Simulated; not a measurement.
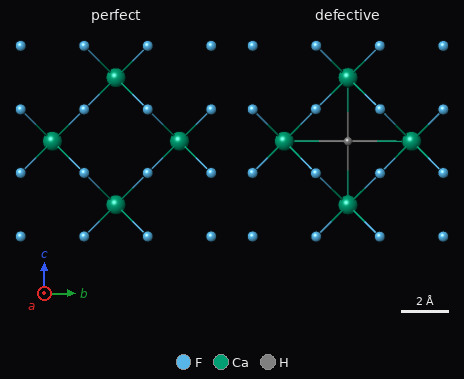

Left: perfect CaF$_{2}$. Right: the same region with one point defect, after relaxing the atoms in a supercell of 96 sites. The picture is a ball-and-stick view of the atoms within 6.0 Å of one point, in a slice 4.2 Å thick across the line of sight, seen along the a axis.

The calculation used DFT, PBEsol, PAW, plane waves. Set-up: plane-wave cutoff 420 eV; k-point mesh 1 × 1 × 1; mesh shifted by (0.25, 0.25, 0.25); collinear spin. Fermi-Dirac smearing of 0.01 eV. The axes drawn are those of the host's conventional cell.

**Which defect is it?**

An extra hydrogen atom is put between the host's atoms (an interstitial).

The charge state of the cell is 0.

**How does the lattice respond?**

The H atom starts with 8 F at 2.35 Å, 6 Ca at 2.71 Å around its place and ends with 8 F at 2.37 Å, 6 Ca at 2.72 Å. Of the host's atoms, a fluorine atom moves furthest from its site, by 0.03 Å. The cell's net moment is 1.00 μB.

Timing: the PBEsol relaxation behind this (97 atoms in its input) needed 4.9 s (wall time) on one NVIDIA GB200 GPU, with 8 threads of Arm Neoverse V2. The machine was shared with other jobs. The program was a development build.
